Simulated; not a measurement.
HfNO: single-point calculation

The run: single-point calculation of HfNO (slab, 6 atoms in the cell). Method and program: DFT, PBE, dispersion d3bj, plane waves, PAW, PAW set soft_1.

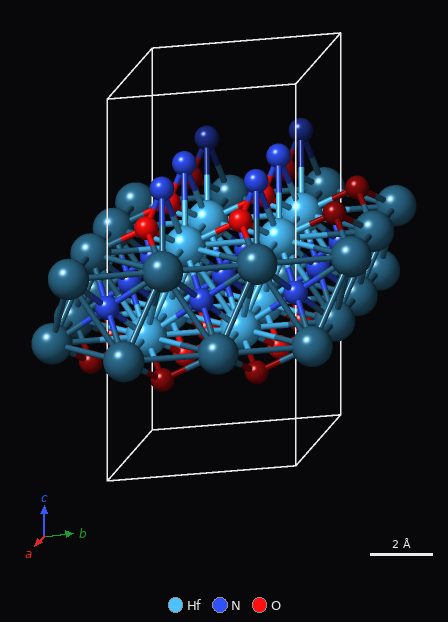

Fig. 1: The structure as given in the input (ball-and-stick view of the 2 × 2 repeat of the cell, with the vacuum cut short, seen slightly off an axis; neighbours outside the cell are drawn fainter). An atom can appear more than once, as a periodic image.

### Input file
```yaml
crystal:
  lattice:
    - [3.2143019797, 0.0, 0.0]
    - [-1.6071509899, 2.7836671698, 0.0]
    - [0.0, 0.0, 20.1530015865]
  atoms:
    - { symbol: Hf, position: [0.3333333333, 0.6666666667, 0.3802011509] }
    - { symbol: Hf, position: [0.6666666667, 0.3333333333, 0.2476458491] }
    - { symbol: "N", position: [0.0, 0.0, 0.3139235] }
    - { symbol: O, position: [0.6666666667, 0.3333333333, 0.4293654] }
    - { symbol: O, position: [0.3333333333, 0.6666666667, 0.1984816] }
    - { symbol: "N", position: [0.6666666667, 0.5, 0.4931664793], spin: 3.0 }
basis:
  ecutwfc: 420
kpoints:
  mp_grid: { grid: [9, 9, 1] }
hamiltonian:
  xc: pbe
  pseudopotentials: { kind: paw, paw: { folder: soft_1 } }
  dispersion: d3bj
scf:
  occupations: { method: fermi_dirac, width: 0.3 }
  n_extra_bands: 0
  max_iter: 60
output:
  forces: true
  eigenvalues: true
magnetization:
  spin_polarized: true
efield:
  axis: 3
  dipole_correction: true
  ramp_width: 0.04
```

Run on 1 thread of Arm Neoverse V2, 24 GiB of memory available, shared host.

Launched with:
```bash
dft run input.yaml --threads 1 --pin off --max-ram 3072MiB --backend cpu --events-out ev --progress --plain --runs-dir out
```

### Log
```
Error: inconsistent input (scf.n_extra_bands): n_bands = 37 cannot host the net starting moment |Σ_I m_I| = 3.0000 μB: with N_el = 74 the majority spin channel must hold (N_el + |M|)/2 = 38.5000 electrons at no more than one per band — at least 39 bands (37 bands cap the reachable moment at 2·n_bands − N_el = 0.0000 μB); raise scf.n_extra_bands until at least 39 bands are solved (omitted, it auto-derives to 52)
```

### Outcome

```tsv
quantity	value
outcome	refused by the program
```

This input holds a deliberate fault: too few bands (`scf.n_extra_bands` and `scf.occupations`). Smearing needs empty bands above the Fermi level. The program refused the input: “inconsistent input (scf.n_extra_bands): n_bands = 37 cannot host the net starting moment |Σ_I m_I| = 3.0000 μB: with N_el = 74 the majority spin channel must hold (N_el + |M|)/2 = 38.5000 electrons at no more than one per band — at least 39 bands (37 bands cap the reachable moment at 2·n_bands − N_el = 0.0000 μB) …”

Time and hardware: the run behind this (6 atoms in its input) lasted 0.06 s of wall time on one thread of Arm Neoverse V2. The machine was shared, so the time is rough. The program was a development build.
